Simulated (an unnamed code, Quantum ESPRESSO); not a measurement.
# Work function of Ba(110), 5 layers, one monolayer of Br on hollow sites, part 2 of 6

Wanted: work functions and the surface dipole of Ba(110), 5 layers, one monolayer of Br on hollow sites at several levels, with their cost.

Quantum ESPRESSO 7.5; plane-wave DFT, PBE, GBRV ultrasoft pseudopotentials; geometry and cross-check by the unnamed code with PAW datasets.

So far. Step 2 (Relaxation with the unnamed code): The relaxation lowers the energy by 72 meV an atom. Held were the atoms numbered 1, 2 and 3; the forces quoted are those on the free ones.

## Step 3: Ground state

A dipole correction (tefield, dipfield, eamp = 0) lets each face keep its own vacuum level; its ramp sits in the vacuum at emaxpos, and symmetry is switched off.

Level of this step: plane-wave DFT, PBE, GBRV ultrasoft pseudopotentials (Quantum ESPRESSO 7.5).

scf.in

```
&control
  prefix = 'scf'
  outdir = './out'
  pseudo_dir = './pseudo'
  calculation = 'scf'
  tprnfor = .true.
  tefield = .true.
  dipfield = .true.
/
&system
  ibrav = 0
  nat = 6
  ntyp = 2
  ecutwfc = 40
  ecutrho = 200
  occupations = 'smearing'
  smearing = 'mv'
  degauss = 0.02
  edir = 3
  emaxpos = 0.97
  eopreg = 0.04
  eamp = 0.0
/
&electrons
  conv_thr = 1e-07
  mixing_beta = 0.4
  electron_maxstep = 120
  mixing_mode = 'local-TF'
/
ATOMIC_SPECIES
  Ba  137.3270  ba_pbe_v1.uspp.F.UPF
  Br  79.9040  br_pbe_v1.4.uspp.F.UPF
CELL_PARAMETERS angstrom
  3.54967604160000 -2.51000000000000 0.00000000000000
  3.54967604160000 2.51000000000000 0.00000000000000
  0.00000000000000 0.00000000000000 33.19870416620000
ATOMIC_POSITIONS crystal
  Ba  0.000000000000 0.000000000000 0.250009758200
  Ba  0.500000000000 0.500000000000 0.356931884500
  Ba  0.000000000000 0.000000000000 0.463854010900
  Ba  0.498790601591 0.498790601591 0.571344260004
  Ba  0.004422098967 0.004422098967 0.686507934174
  Br  0.391965907607 0.391965907607 0.739781559901
K_POINTS automatic
  8 8 1 0 0 0
```

The run is started by

```sh
$ OMP_NUM_THREADS=1 mpirun -n 4 pw.x -nk 4 -in scf.in > scf.out
```

Log:

```text
Program PWSCF v.7.5 starts
[citation notice left out]

     Parallel version (MPI & OpenMP), running on       4 processor cores
     Number of MPI processes:                 4
     Threads/MPI process:                     1

     MPI processes distributed on     1 nodes
[...]
Current dimensions of program PWSCF are:
     Max number of different atomic species (ntypx) = 10
     Max number of k-points (npk) =  40000
     Max angular momentum in pseudopotentials (lmaxx) =  4
     Presently no symmetry can be used with electric field

     K-points division:     npool     =       4
     Subspace diagonalization in iterative solution of the eigenvalue problem:
     a serial algorithm will be used

     G-vector sticks info
     --------------------
     sticks:   dense  smooth     PW     G-vecs:    dense   smooth      PW
     Sum        1019     809    241               190873   136493   22137

     Using Slab Decomposition

     bravais-lattice index     =            0
     lattice parameter (alat)  =       8.2155  a.u.
     unit-cell volume          =    3992.1805 (a.u.)^3
     number of atoms/cell      =            6
     number of atomic types    =            2
     number of electrons       =        57.00
     number of Kohn-Sham states=           35
     kinetic-energy cutoff     =      40.0000  Ry
     charge density cutoff     =     200.0000  Ry
     scf convergence threshold =      1.0E-07
     mixing beta               =       0.4000
     number of iterations used =            8  local-TF  mixing
     Exchange-correlation=  SLA  PW   PBX  PBC
                           (   1   4   3   4   0   0   0)

     celldm(1)=   8.215485  celldm(2)=   0.000000  celldm(3)=   0.000000
     celldm(4)=   0.000000  celldm(5)=   0.000000  celldm(6)=   0.000000

     crystal axes: (cart. coord. in units of alat)
               a(1) = (   0.816497  -0.577350   0.000000 )
               a(2) = (   0.816497   0.577350   0.000000 )
               a(3) = (   0.000000   0.000000   7.636367 )

     reciprocal axes: (cart. coord. in units 2 pi/alat)
               b(1) = (  0.612372 -0.866025  0.000000 )
               b(2) = (  0.612372  0.866025 -0.000000 )
               b(3) = ( -0.000000  0.000000  0.130952 )

     PseudoPot. # 1 for Ba read from file:
     ./pseudo/ba_pbe_v1.uspp.F.UPF
     Pseudo is Ultrasoft + core correction, Zval = 10.0
     Generated by new atomic code, or converted to UPF format
     Using radial grid of  907 points,  7 beta functions with:
                l(1) =   0
                l(2) =   0
                l(3) =   1
                l(4) =   1
                l(5) =   2
                l(6) =   2
                l(7) =   3
     Q(r) pseudized with  6 coefficients,  rinner =    1.700   1.700   1.700
                                                       1.700   1.700   1.700
                                                       1.700

     PseudoPot. # 2 for Br read from file:
     ./pseudo/br_pbe_v1.4.uspp.F.UPF
     Pseudo is Ultrasoft + core correction, Zval =  7.0
     Generated by new atomic code, or converted to UPF format
     Using radial grid of  879 points,  6 beta functions with:
                l(1) =   0
                l(2) =   0
                l(3) =   1
                l(4) =   1
                l(5) =   2
                l(6) =   2
     Q(r) pseudized with  8 coefficients,  rinner =    1.100   1.100   1.100
                                                       1.100   1.100

     atomic species   valence    mass     pseudopotential
     Ba               10.00   137.32700     Ba( 1.00)
     Br                7.00    79.90400     Br( 1.00)

     No symmetry found

   Cartesian axes

     site n.     atom                  positions (alat units)
         1        Ba     tau(   1) = (   0.0000000   0.0000000   1.9091662  )
         2        Ba     tau(   2) = (   0.8164966   0.0000000   2.7256628  )
         3        Ba     tau(   3) = (   0.0000000   0.0000000   3.5421594  )
         4        Ba     tau(   4) = (   0.8145216   0.0000000   4.3629944  )
         5        Ba     tau(   5) = (   0.0072213  -0.0000000   5.2424264  )
         6        Br     tau(   6) = (   0.6400776  -0.0000000   5.6492434  )

     number of k points=    34  Marzari-Vanderbilt smearing, width (Ry)=  0.0200
                       cart. coord. in units 2pi/alat
        k(    1) = (   0.0000000   0.0000000   0.0000000), wk =   0.0312500
        k(    2) = (   0.0765466   0.1082532   0.0000000), wk =   0.0625000
        k(    3) = (   0.1530931   0.2165064   0.0000000), wk =   0.0625000
        k(    4) = (   0.2296397   0.3247595   0.0000000), wk =   0.0625000
        k(    5) = (  -0.3061862  -0.4330127   0.0000000), wk =   0.0312500
        k(    6) = (   0.0765466  -0.1082532   0.0000000), wk =   0.0625000
        k(    7) = (   0.1530931   0.0000000   0.0000000), wk =   0.0625000
        k(    8) = (   0.2296397   0.1082532   0.0000000), wk =   0.0625000
        k(    9) = (   0.3061862   0.2165064   0.0000000), wk =   0.0625000
        k(   10) = (  -0.2296397  -0.5412659   0.0000000), wk =   0.0625000
[...]
k(   34) = (  -0.6123724   0.0000000   0.0000000), wk =   0.0312500

     Dense  grid:   190873 G-vectors     FFT dimensions: (  40,  40, 288)

     Smooth grid:   136493 G-vectors     FFT dimensions: (  36,  36, 256)

     Initial potential from superposition of free atoms

     starting charge      56.9250, renormalised to      57.0000

     negative rho (up, down):  4.728E-01 0.000E+00

     Adding external electric field

     Computed dipole along edir(3) :
        Dipole               -0.1583 Ry au,         -0.4022 Debye
        Dipole field         -0.0005 Ry au,

        Potential amp.        0.0600 Ry
        Total length         60.2270 bohr

     Starting wfcs are   69 randomized atomic wfcs

     Self-consistent Calculation

     iteration #  1     ecut=    40.00 Ry     beta= 0.40
     Davidson diagonalization with overlap
     ethr =  1.00E-02,  avg # of iterations =  2.0

     negative rho (up, down):  4.612E-01 0.000E+00

     Adding external electric field

     Computed dipole along edir(3) :
        Dipole               -0.1927 Ry au,         -0.4897 Debye
        Dipole field         -0.0006 Ry au,

        Potential amp.        0.0731 Ry
[...]
negative rho (up, down):  4.409E-01 0.000E+00

[...]
Dipole               -0.2897 Ry au,         -0.7365 Debye
[...]
total energy              =    -398.42252908 Ry
     estimated scf accuracy    <       0.00086314 Ry

     iteration # 16     ecut=    40.00 Ry     beta= 0.40
[...]
negative rho (up, down):  4.409E-01 0.000E+00

[...]
Dipole               -0.2717 Ry au,         -0.6906 Debye
[...]
total energy              =    -398.42260690 Ry
     estimated scf accuracy    <       0.00012217 Ry

     iteration # 17     ecut=    40.00 Ry     beta= 0.40
[...]
negative rho (up, down):  4.409E-01 0.000E+00

[...]
Dipole               -0.2767 Ry au,         -0.7034 Debye
[...]
total energy              =    -398.42263017 Ry
     estimated scf accuracy    <       0.00006153 Ry

     iteration # 18     ecut=    40.00 Ry     beta= 0.40
[...]
negative rho (up, down):  4.410E-01 0.000E+00

[...]
Dipole               -0.2769 Ry au,         -0.7039 Debye
[...]
total energy              =    -398.42264051 Ry
     estimated scf accuracy    <       0.00002146 Ry

     iteration # 19     ecut=    40.00 Ry     beta= 0.40
[...]
negative rho (up, down):  4.410E-01 0.000E+00

[...]
Dipole               -0.2761 Ry au,         -0.7018 Debye
[...]
total energy              =    -398.42264140 Ry
     estimated scf accuracy    <       0.00003138 Ry

     iteration # 20     ecut=    40.00 Ry     beta= 0.40
[...]
negative rho (up, down):  4.410E-01 0.000E+00

[...]
Dipole               -0.2769 Ry au,         -0.7039 Debye
[...]
total energy              =    -398.42264184 Ry
     estimated scf accuracy    <       0.00000212 Ry

     iteration # 21     ecut=    40.00 Ry     beta= 0.40
[...]
negative rho (up, down):  4.410E-01 0.000E+00

[...]
Dipole               -0.2770 Ry au,         -0.7039 Debye
[...]
total energy              =    -398.42264192 Ry
     estimated scf accuracy    <       0.00000066 Ry

     iteration # 22     ecut=    40.00 Ry     beta= 0.40
[...]
negative rho (up, down):  4.410E-01 0.000E+00

[...]
Dipole               -0.2771 Ry au,         -0.7043 Debye
[...]
total energy              =    -398.42264193 Ry
     estimated scf accuracy    <       0.00000013 Ry

     iteration # 23     ecut=    40.00 Ry     beta= 0.40
[...]
negative rho (up, down):  4.410E-01 0.000E+00

[...]
Dipole               -0.2742 Ry au,         -0.6969 Debye
[...]
End of self-consistent calculation

          k = 0.0000 0.0000 0.0000 ( 17127 PWs)   bands (ev):

   -27.1008 -27.0650 -26.7439 -26.7078 -26.6694 -14.1482 -12.3723 -12.1678
   -12.1055 -12.0900 -12.0643 -12.0371 -11.9780 -11.8564 -11.8159 -11.7541
   -11.7257 -11.7238 -11.6884 -11.6812 -11.6438  -2.4315  -2.0670  -1.7205
    -0.4324  -0.0260   0.5459   1.0864   1.7466   2.5869   2.8892   2.9904
     3.1676   3.2193   3.2869

          k = 0.0765 0.1083 0.0000 ( 17092 PWs)   bands (ev):

   -27.0977 -27.0613 -26.7404 -26.7046 -26.6668 -14.1526 -12.3645 -12.2182
   -12.1273 -12.1205 -12.0554 -12.0377 -11.9638 -11.8751 -11.8315 -11.7836
   -11.7459 -11.7293 -11.7139 -11.6970 -11.6625  -2.3588  -2.1325  -1.7750
    -0.2223   0.1713   0.7334   1.2860   1.8956   2.6213   2.8750   2.9426
     3.0681   3.1302   3.2106

          k = 0.1531 0.2165 0.0000 ( 17086 PWs)   bands (ev):

   -27.0903 -27.0524 -26.7320 -26.6971 -26.6604 -14.1677 -12.3466 -12.2843
   -12.2380 -12.1423 -12.0701 -12.0159 -11.9762 -11.9433 -11.8969 -11.8517
   -11.7966 -11.7653 -11.7346 -11.7073 -11.6728  -2.3370  -2.1833  -1.8255
     0.3336   0.6599   1.1474   1.6971   2.1952   2.6017   2.7425   2.7799
     2.9015   3.0070   3.0516

          k = 0.2296 0.3248 0.0000 ( 17040 PWs)   bands (ev):

   -27.0828 -27.0434 -26.7234 -26.6895 -26.6541 -14.1896 -12.3509 -12.3301
   -12.2995 -12.1654 -12.0814 -12.0732 -12.0474 -11.9906 -11.9721 -11.8823
   -11.8175 -11.7909 -11.7497 -11.7042 -11.6764  -2.5193  -2.0540  -1.8274
     1.0279   1.1567   1.4180   1.7933   2.2452   2.6074   2.7235   2.7840
     2.8610   2.8808   2.9751

          k =-0.3062-0.4330 0.0000 ( 16988 PWs)   bands (ev):

   -27.0797 -27.0397 -26.7199 -26.6863 -26.6515 -14.2006 -12.3955 -12.3260
   -12.2875 -12.1838 -12.1026 -12.0964 -12.0732 -12.0227 -12.0125 -11.8441
   -11.8378 -11.8114 -11.7536 -11.7018 -11.6780  -2.5893  -2.0187  -1.8124
     1.3672   1.3849   1.5732   1.6347   2.1397   2.5347   2.6976   2.7496
     2.8106   2.8743   2.9992

          k = 0.0765-0.1083 0.0000 ( 17092 PWs)   bands (ev):

   -27.0977 -27.0613 -26.7404 -26.7046 -26.6668 -14.1526 -12.3645 -12.2182
   -12.1273 -12.1205 -12.0554 -12.0377 -11.9638 -11.8751 -11.8315 -11.7836
   -11.7459 -11.7293 -11.7139 -11.6970 -11.6625  -2.3588  -2.1325  -1.7750
    -0.2223   0.1713   0.7334   1.2860   1.8956   2.6213   2.8750   2.9429
     3.0682   3.1303   3.2106

[...]
the Fermi energy is     2.1675 ev

!    total energy              =    -398.42264187 Ry
     estimated scf accuracy    <       0.00000006 Ry
     smearing contrib. (-TS)   =       0.00093853 Ry
     internal energy E=F+TS    =    -398.42358040 Ry

     The total energy is F=E-TS. E is the sum of the following terms:
     one-electron contribution =   -1198.41684718 Ry
     hartree contribution      =     605.21414423 Ry
     xc contribution           =    -164.21563727 Ry
     ewald contribution        =     358.99452321 Ry
     electric field correction =       0.00023661 Ry

     convergence has been achieved in  23 iterations

     negative rho (up, down):  4.410E-01 0.000E+00

     Forces acting on atoms (cartesian axes, Ry/au):

     atom    1 type  1   force =     0.00000126    0.00000006    0.00210920
     atom    2 type  1   force =     0.00000311   -0.00000002   -0.00239764
     atom    3 type  1   force =    -0.00005039   -0.00000002    0.00025566
     atom    4 type  1   force =     0.00003748   -0.00000001   -0.00019482
     atom    5 type  1   force =     0.00003732   -0.00000007   -0.00101541
     atom    6 type  2   force =    -0.00002876    0.00000006    0.00124302

     Total force =     0.003589     Total SCF correction =     0.000840
     SCF correction compared to forces is large: reduce conv_thr to get better values

[...]
=------------------------------------------------------------------------------=
   JOB DONE.
=------------------------------------------------------------------------------=
[key lines of the parts left out:]
Dipole field         -0.0009 Ry au,
```

Hardware: 4 MPI ranks of Arm Neoverse V1, shared host.

This step gave:

| Item | Value |
| --- | --- |
| free energy | -5420.8162 eV |
| Fermi energy | 2.167 eV |
| dipole along the normal | -0.1451 e·Å |

The run needed 23 iterations to bring the estimated error under 1e-07 Ry; the largest force on any atom, held or free, is 0.06 eV/Å.

## Step 4: Electrostatic potential

plot_num = 11 writes the bare and Hartree potential. It leaves out exchange and correlation, which fade slowly, so it flattens close to the surface.

pot.in

```
&inputpp
  prefix = 'scf'
  outdir = './out'
  filplot = 'pot.dat'
  plot_num = 11
/
```

The run is started by

```sh
$ OMP_NUM_THREADS=1 mpirun -n 4 pp.x -in pot.in > pot.out
```

Log:

```text
[banner, memory and clock lines left out]
Program POST-PROC v.7.5 starts

          URL

     ./out/scf.save/

     IMPORTANT: XC functional enforced from input :
     Exchange-correlation= PBE
                           (   1   4   3   4   0   0   0)
     Any further DFT definition will be discarded
     Please, verify this is what you really want

     negative rho (up, down):  4.410E-01 0.000E+00

     Adding external electric field

     Computed dipole along edir(3) :
        Dipole               -0.2742 Ry au,         -0.6969 Debye
        Dipole field         -0.0009 Ry au,

        Potential amp.        0.1040 Ry
        Total length         60.2270 bohr

     Calling punch_plot, plot_num =  11

     Adding external electric field

     Computed dipole along edir(3) :
        Dipole               -0.2742 Ry au,         -0.6969 Debye
        Dipole field         -0.0009 Ry au,

        Potential amp.        0.1040 Ry
        Total length         60.2270 bohr

     Writing data to file  pot.dat
     Message from routine chdens:
     namelist plot not found or invalid, exiting
```

Read from the output:

```
work function of the upper face                                       : 3.895 eV
slope of the potential above                                          : 3.85e-5 eV/Å
upper vacuum line continued to the top atoms, over the Fermi level    : 3.894 eV
work function of the lower face                                       : 2.419 eV
slope of the potential below                                          : -0.002931 eV/Å
lower vacuum line continued to the bottom atoms, over the Fermi level : 2.403 eV
```

The potential energy, planar mean oscillates, so the rows of the table below give means over windows of 3.69 Å about each position, cut where the curve ends. Its maxima inside the range that stand out by 2 % of the span (Å: eV): 10.0: 1.48, 13.6: 1.43, 17.2: 1.54, 20.9: 1.98, 24.6: 4.68, 32.2: 3.89. Its minima: 8.3: -6.17, 11.9: -6.00, 15.4: -6.04, 19.0: -6.17, 22.8: -6.63, 25.1: -0.525.

Electrostatic potential energy of an electron, with the sawtooth; zero at the Fermi level. The potential energy, planar mean by z; means over each step:

```csv
z (Å),"potential energy, planar mean (eV)"
1.84,2.44
5.54,1.65
9.23,-2.22
12.92,-2.18
16.61,-2.18
20.30,-1.77
23.98,-1.86
27.68,3.84
31.37,3.77
```

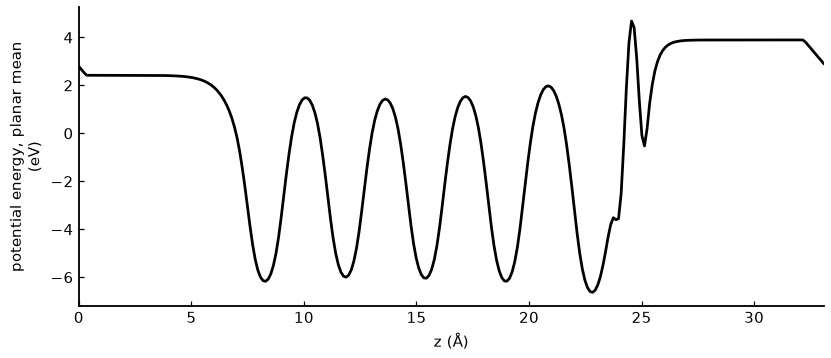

Potential energy, planar mean against z.

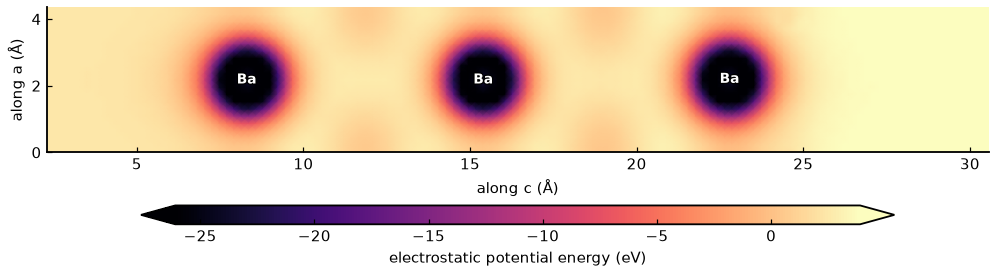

Electrostatic potential energy in the ca plane at fractional y = 0.000, with atoms of Ba within 0.2 Å of it. With pseudopotentials it is smooth inside the atoms' cores, unlike the true potential. The map starts off the cell's origin, so that atoms lie inside it. The far vacuum is left out of the map.

The vacuum is flat to 2.9 meV/Å, so its level is well defined. Inside the slab the curve depends on the local part of the pseudopotentials; only the vacuum level has a meaning of its own.

## Step 5: Macroscopic average

average.x takes the planar mean and smooths it over a window of one repeat.

avg.in

```
1
pot.dat
1.0
374
3
6.7079155497
```

The run is started by

```sh
$ OMP_NUM_THREADS=1 average.x < avg.in > avg.out
```

Log:

```text
[banner, memory and clock lines left out]
Program AVERAGE v.7.5 starts

          URL

     Reading header from file  pot.dat
     Reading data from file  pot.dat
     Output written to file avg.dat

[...]
```

Numbers from this step:

```
average.x's running mean inside the slab, on the run's own zero                  : 0.02819 eV
mean potential by an exact Fourier window inside the slab, on the run's own zero : 0.02891 eV
```

The potential energy (planar mean) oscillates, so the rows of the table below give means over windows of 3.64 Å about each position, cut where the curve ends. Its maxima inside the range that stand out by 2 % of the span (Å: eV): 10.1: 1.49, 13.6: 1.43, 17.2: 1.53, 20.9: 1.98, 24.6: 4.73, 32.1: 3.90. Its minima: 8.3: -6.18, 11.9: -5.99, 15.4: -6.04, 19.0: -6.18, 22.8: -6.63, 25.1: -0.537.

Electrostatic potential energy of an electron, with the sawtooth; zero at the Fermi level; window 3.5497 Å. Potential energy against z; means over each step:

```csv
z (Å),planar mean (eV),running mean (eV)
1.82,2.44,2.54
5.46,1.76,1.16
9.10,-2.22,-2.21
12.74,-2.12,-2.13
16.38,-2.11,-2.12
20.02,-1.81,-1.88
23.66,-2.40,-1.49
27.30,3.73,3.49
30.94,3.85,3.73
```

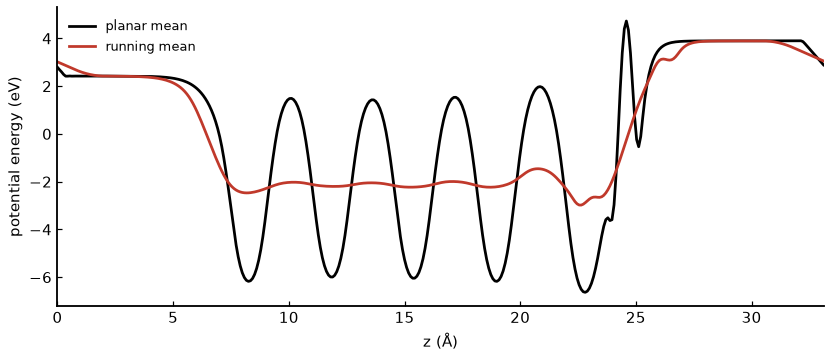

Potential energy against z.

Where the running mean is not flat inside, average.x's window, rounded to the grid, doesn't match the spacings there.

(Part 2 of 6 ends here.)

[Logs are printed without paths, hosts, clocks, repeated set-up lines and the standing remarks that a program may print on its own settings, such as how far it seeks lower states.]

[Hosts, paths, dates, database ids (printed as entryN), source tags and the programs' standing remarks are cut or masked in the printed files.]

[Maps of the electrostatic potential energy from the unnamed code leave out the sawtooth potential of an applied field or a dipole correction, so their vacuum need not be flat; planar profiles and work functions include it.]
